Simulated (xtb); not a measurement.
# C2H4N2O (SMILES N=C1OC1N): GFN2-xTB

Aim: a structure relaxation of C2H4N2O. 

The results are computed with xtb 6.7.1.

3 further runs of the same task are left out: 3 set aside as unsound or not needed.

### Step 1. Starting point

The species is C2H4N2O (9 atoms), meant as a singlet with charge 0. SMILES: `N=C1OC1N`. Geometry: a rough force-field guess. This is one conformer, not always the lowest. The run starts from this shape.

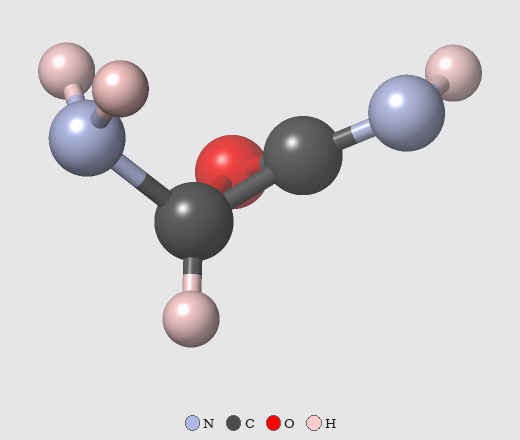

Viewed from a chosen angle; nitrogen light blue, carbon dark grey, oxygen red, hydrogen pink.

### Step 2. A structure relaxation at GFN2-xTB

Input file .CHRG:

```
0
```

Input file .UHF:

```
0
```

Input file mol.xyz:

```xyz
9
C2H4N2O
N      0.589200     1.824700     0.008700
C      0.378500     0.662900    -0.349300
O     -0.039300    -0.047300    -1.382500
C      0.494300    -0.686300    -0.041800
N     -0.694800    -1.257100     0.712100
H      0.294700     2.479900    -0.803300
H      1.396500    -1.212800    -0.023500
H     -1.530600    -1.088700     0.213000
H     -0.800000    -0.721500     1.649500
```

On the command line:

```bash
xtb mol.xyz --json --gfn 2 -o > mol.out
```

The program printed:

```text
* xtb version 6.7.1
[...]
          :  # basis functions                  24          :
[...]
          :  # electrons                        28          :
[...]
          :  Hamiltonian                  GFN2-xTB          :
[...]
          :  net charge                          0          :
          :  unpaired electrons                  0          :
[...]
   *** convergence criteria satisfied after 11 iterations ***
[...]
   *** GEOMETRY OPTIMIZATION CONVERGED AFTER 27 ITERATIONS ***
[...]
   *** convergence criteria satisfied after 3 iterations ***
[...]
         ::                     SUMMARY                     ::
         :::::::::::::::::::::::::::::::::::::::::::::::::::::
         :: total energy             -16.168704828754 Eh    ::
         :: gradient norm              0.000708134671 Eh/a0 ::
         :: HOMO-LUMO gap              4.693336890149 eV    ::
         ::.................................................::
         :: SCC energy               -16.354895414721 Eh    ::
         :: -> isotropic ES            0.040562464665 Eh    ::
         :: -> anisotropic ES          0.001768006887 Eh    ::
         :: -> anisotropic XC          0.009415825607 Eh    ::
         :: -> dispersion             -0.004036988344 Eh    ::
         :: repulsion energy           0.186190585967 Eh    ::
         :: add. restraining           0.000000000000 Eh    ::
         :: total charge              -0.000000000000 e     ::
         :::::::::::::::::::::::::::::::::::::::::::::::::::::
[...]
        14        2.0000           -0.4008440             -10.9075 (HOMO)
        15                         -0.2283670              -6.2142 (LUMO)
[...]
     #   Z          covCN         q      C6AA      α(0)
     1   7          1.771    -0.336    29.543     8.048
     2   6          2.746     0.259    22.638     7.791
     3   8          1.689    -0.341    19.730     5.997
     4   6          3.649     0.148    18.497     6.179
     5   7          2.631    -0.308    27.945     7.851
     6   1          0.860     0.178     1.226     1.734
     7   1          0.925     0.059     2.213     2.327
     8   1          0.860     0.172     1.259     1.758
     9   1          0.860     0.170     1.271     1.766
[...]
     #   Z sym  total        # sym  WBO       # sym  WBO       # sym  WBO
 ---------------------------------------------------------------------------
     1   7      3.047 --     2      1.879     6      0.924     3      0.199
     2   6      3.921 --     1      1.879     3      1.056     4      0.954
     3   8      2.154 --     2      1.056     4      0.791     1      0.199
     4   6      3.879 --     5      1.114     7      0.956     2      0.954
                             3      0.791
     5   7      3.122 --     4      1.114     9      0.954     8      0.948
     6   1      0.968 --     1      0.924
     7   1      0.997 --     4      0.956
     8   1      0.970 --     5      0.948
     9   1      0.971 --     5      0.954
 ---------------------------------------------------------------------------
[...]
molecular dipole:
                 x           y           z       tot (Debye)
 q only:       -0.163      -0.430       0.451
   full:       -0.546      -0.526      -0.118       1.952
molecular quadrupole (traceless):
[...]
          | TOTAL ENERGY              -16.168704828754 Eh   |
          | GRADIENT NORM               0.000708134671 Eh/α |
          | HOMO-LUMO GAP               4.693336890149 eV   |
           -------------------------------------------------
[...]
```

Standard error:

```text
normal termination of xtb
```

It also wrote xtbopt.xyz:

```text
9
 energy: -16.168704828754 gnorm: 0.000708134671 xtb: 6.7.1 (unknown-commit)
N            0.78286187439652        1.91590782577066       -0.03516109272894
C            0.42310334115434        0.78086753524340       -0.35533911878634
O           -0.19922760469499        0.04912959058964       -1.28358018657023
C            0.30744193085990       -0.61574372035036       -0.03912603048587
N           -0.59975667124937       -1.11502322257827        0.89116648612990
H            0.57321934006396        2.65285310322194       -0.70369017880016
H            1.13575494247707       -1.28001204419397       -0.25907734102911
H           -1.02555346199212       -1.98901166503933        0.60811786449401
H           -1.30934369101530       -0.44516740266373        1.15958959777676
```

It took 0.074 s on 1 thread of Arm Neoverse V2, shared host.

Step by step:

```
step  energy from the first frame kept (eV)
   0                                 0.0000
   2                                -0.7137
   4                                -0.7452
   6                                -0.7471
   8                                -0.7516
  10                                -0.7688
  12                                -0.7314
  14                                -0.8342
  16                                -0.8793
  18                                -0.8802
  20                                -0.9163
  22                                -0.9184
  24                                -0.9272
  26                                -0.9277
```

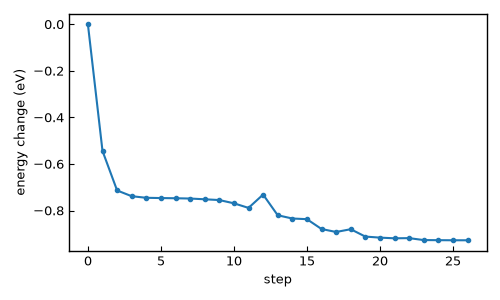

Energy along the run.

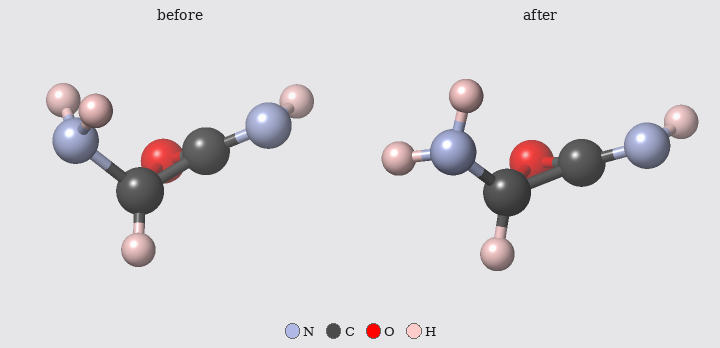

Before and after, at one scale.

After the run. Bond lengths: N1–C2 1.233 Å, C2–O3 1.336 Å, C2–C4 1.437 Å, O3–C4 1.499 Å, C4–N5 1.392 Å, N1–H6 1.017 Å, C4–H7 1.084 Å, N5–H8 1.013 Å, N5–H9 1.012 Å. Some angles: N1–C2–O3 145.2°, N1–C2–C4 149.5°, O3–C2–C4 65.3°, C2–O3–C4 60.6°, C2–C4–O3 54.1°, C2–C4–N5 123.2°, O3–C4–N5 119.6°, C2–N1–H6 115.9°, C2–C4–H7 119.3°, O3–C4–H7 111.2°.

### Step 3. Summary of results

Level: GFN2-xTB.

```
                      quantity          value
       total energy at the end   -16.16870 Eh
                 dipole moment         1.95 D
                   HOMO energy      -10.91 eV
                   LUMO energy       -6.21 eV
                 HOMO–LUMO gap        4.69 eV
             dispersion energy  -10.60 kJ/mol
mean polarisability (D4 model)     43.5 bohr³
```

At the final geometry: Bond lengths: N1–C2 1.233 Å, C2–O3 1.336 Å, C2–C4 1.437 Å, O3–C4 1.499 Å, C4–N5 1.392 Å, N1–H6 1.017 Å, C4–H7 1.084 Å, N5–H8 1.013 Å, N5–H9 1.012 Å. Some angles: N1–C2–O3 145.2°, N1–C2–C4 149.5°, O3–C2–C4 65.3°, C2–O3–C4 60.6°, C2–C4–O3 54.1°, C2–C4–N5 123.2°, O3–C4–N5 119.6°, C2–N1–H6 115.9°, C2–C4–H7 119.3°, O3–C4–H7 111.2°. The optimisation took 27 steps and changed the energy by -0.928 eV. Mulliken charges run from -0.34 on O3 to +0.26 on C2.
